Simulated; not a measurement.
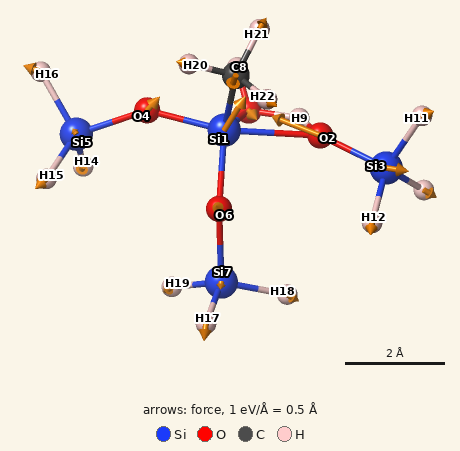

Starting geometry of CH14O4Si4 with the computed forces as orange arrows. A ball-and-stick model, seen at a tilt.

The reaction that was planned forms Si1–O10, O2–H9 and breaks Si1–O2, H9–O10 (atoms numbered from 1 in input order).

Theory: RKS PBE0-D4/def2-SVP. Settings: held fixed: the distance between atoms 1 (Si) and 10 (O), the distance between atoms 2 (O) and 9 (H), the distance between atoms 1 (Si) and 2 (O), the distance between atoms 9 (H) and 10 (O), counting from 1; force threshold 0.04 eV/Å; at most 150 steps.

Question: What follows when this structure is relaxed?

Answer: It isn't relaxed: the largest force vector, on an O atom, is 2.44 eV/Å. The final displacements have little in common with the starting forces (cosine between the two patterns 0.07). The atom that moves furthest after the best rigid fit is an H atom (0.55 Å). By element the largest moves are H 0.55 Å, O 0.46 Å, Si 0.18 Å, C 0.15 Å. Among the contacts that change: O–Si 1.604 → 1.658 Å, O–Si 1.655 → 1.696 Å, H–Si 1.462 → 1.497 Å, C–Si 1.895 → 1.863 Å. Bond angles that change, for instance: Si–O–Si 147.5° → 131.2°, O–Si–H 102.4° → 109.2°, H–O–H 118.0° → 124.6°. Among other motions, groups turn about O–Si by about 65°, O–Si by about 65°. After 14 geometry steps the energy has fallen by 44.5 kJ/mol. The largest force component left free by the constraints goes from 1.5 to 0.028 eV/Å. The run took about 50 s of wall time on a shared GPU.

Hardware used: one NVIDIA H100 GPU, with 4 threads of AMD EPYC 7R13. The host and GPU were shared, and the program was a development build.
